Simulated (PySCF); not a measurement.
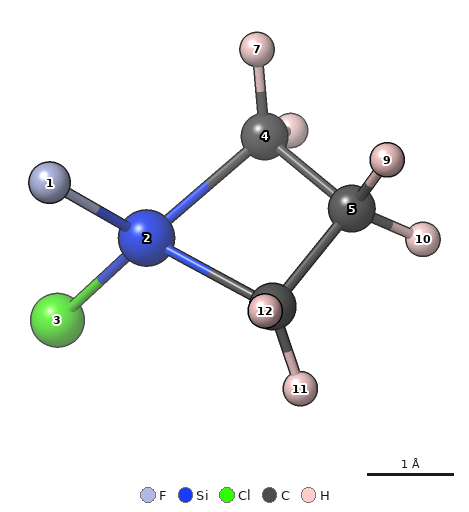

C₃H₆ClFSi, before the relaxation. The picture is a ball-and-stick view, seen at a tilt.

The start comes from GFN2-xTB. Its atoms were then displaced at random by about 0.01 Å.

Theory: PBE0-D3(BJ)/def2-SVP geometry optimisation, gas phase in PySCF 2.14.0, density-fitted response routines.

```xyz
12

F     2.5547   -0.3068    0.2201
Si    1.1418   -0.1910   -0.6193
Cl    1.6620   -0.4109   -2.5419
C    -0.2542   -1.1534    0.1680
C    -1.0037    0.1577    0.5449
C    -0.0142    1.2080   -0.0288
H    -0.0192   -1.7671    1.0341
H    -0.8655   -1.7718   -0.4990
H    -1.1098    0.2729    1.6522
H    -1.9898    0.2398    0.1138
H    -0.4663    1.8229   -0.7883
H     0.4040    1.8713    0.7353
```

> Predict the outcome.

The atom that moves furthest after the best rigid fit is Cl3 (0.12 Å). By element the largest moves are Cl 0.12 Å, Si 0.09 Å, H 0.08 Å, C 0.05 Å, F 0.04 Å. Among the contacts that change: Si2–Cl3 2.004 → 2.061 Å, Si2–C6 1.908 → 1.865 Å, F1–Si2 1.648 → 1.623 Å, C5–H10 1.079 → 1.100 Å. Among the angles between lasting bonds that change: Si2–C4–C5 91.6° → 87.0°, Cl3–Si2–C4 122.8° → 118.2°, Cl3–Si2–C6 122.3° → 118.0°. The energy falls by 0.183 eV in 6 geometry steps. The run took 62 s on 1 thread of Arm Neoverse V1, with other jobs on the host.

The structure at the end:

```xyz
12

F     2.5369   -0.2723    0.2400
Si    1.1137   -0.1775   -0.5345
Cl    1.5441   -0.3919   -2.5382
C    -0.2744   -1.1974    0.1831
C    -0.9717    0.1562    0.5422
C     0.0086    1.2360   -0.0238
H    -0.0225   -1.8274    1.0486
H    -0.8361   -1.8103   -0.5366
H    -1.1031    0.2645    1.6287
H    -1.9687    0.2327    0.0848
H    -0.4102    1.8436   -0.8386
H     0.4232    1.9156    0.7353
```

After the run, drawn alike:

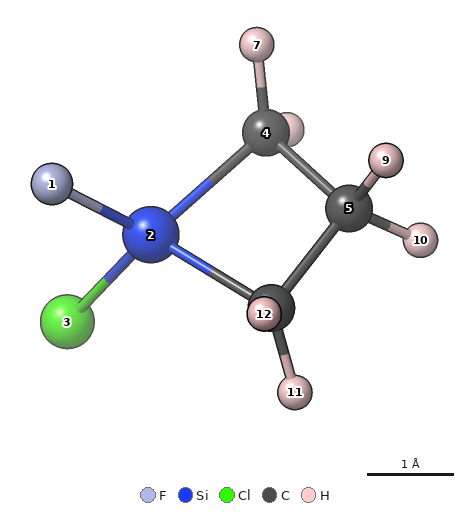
